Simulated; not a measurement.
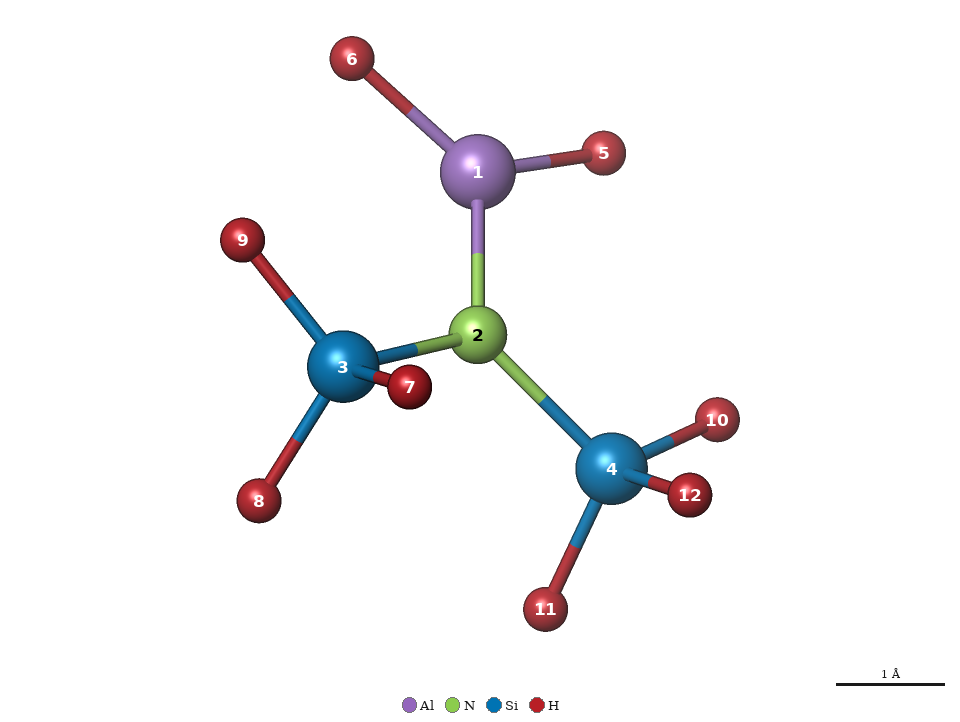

The view is orthographic, and the bar gives the scale. The geometry was computed by an optimisation with PBE-D4/def2-SVP. No frequency run is at hand to confirm it as a minimum.

Reconstruct the coordinates (Å) as seen: x to the right, y up, z towards the viewer, origin at the mean of the atomic positions.

```xyz
12
AlH8NSi2
Al   0.00   1.66  -1.10
N    0.00   0.15  -0.09
Si  -1.25  -0.15   1.13
Si   1.25  -1.10  -0.30
H    1.17   1.84  -2.17
H   -1.17   2.72  -0.86
H   -0.63  -0.34   2.49
H   -2.03  -1.40   0.80
H   -2.19   1.03   1.16
H    2.23  -0.64  -1.34
H    0.63  -2.41  -0.73
H    1.97  -1.35   1.00
```

The calculation behind this (12 atoms in its input) took 9.5 s (wall time) on 4 threads of Intel Xeon 6975P-C. The host was shared, so the time is rough. The program was a development build.
